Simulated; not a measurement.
# Where S sits on Ag(111)

S atoms on one face of an Ag(111) slab of four planes, one for every nine atoms of the outermost plane. The atoms were relaxed with PBE. Deeper planes are drawn paler.

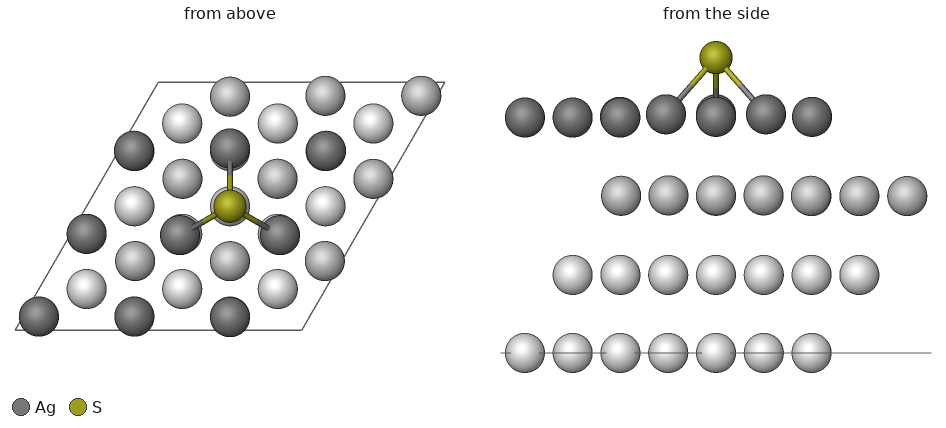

Each S sits in a hollow between three atoms, 1.77 Å above the outermost plane of Ag, with S–Ag distances of 2.45 Å. No atom of the second plane lies below it, which makes it the fcc hollow. Whether another site would be lower in energy isn't told by this run.

Measured cost: 11 min on 4 threads of Arm Neoverse V1, shared host (relaxation of atoms, PBE, Ag36S, 37 atoms, k-mesh 4×4×1, cutoff 420 eV).
